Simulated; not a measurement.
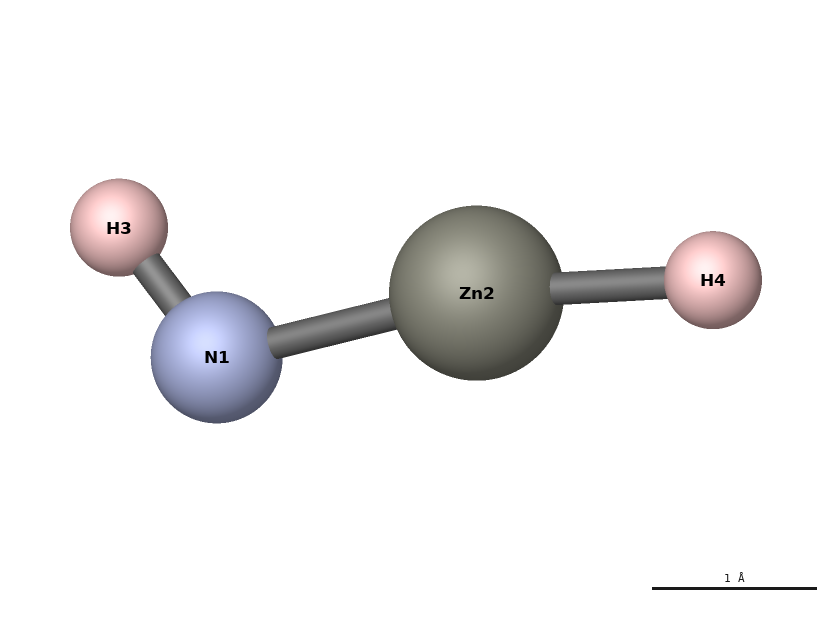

Orthographic view with a scale bar. State: charge −1, singlet. The computed structure is the end point of a PBE0-D4/def2-TZVPD optimisation. No frequency run is at hand to confirm it as a minimum.

Give an XYZ file in the frame of the picture: x to the right, y up, z towards the viewer, origin at the mean of the atomic positions.

```xyz
4
H2NZn
N   -1.01  -0.42  -0.43
Zn   0.58  -0.02   0.24
H   -1.61   0.38  -0.65
H    2.03   0.06   0.84
```

The PBE0-D4/def2-TZVPD relaxation behind this (4 atoms in its input) took 21 s (wall time) on 2 threads of Arm Neoverse V1. The host was shared, so the time is rough. The program was a development build.
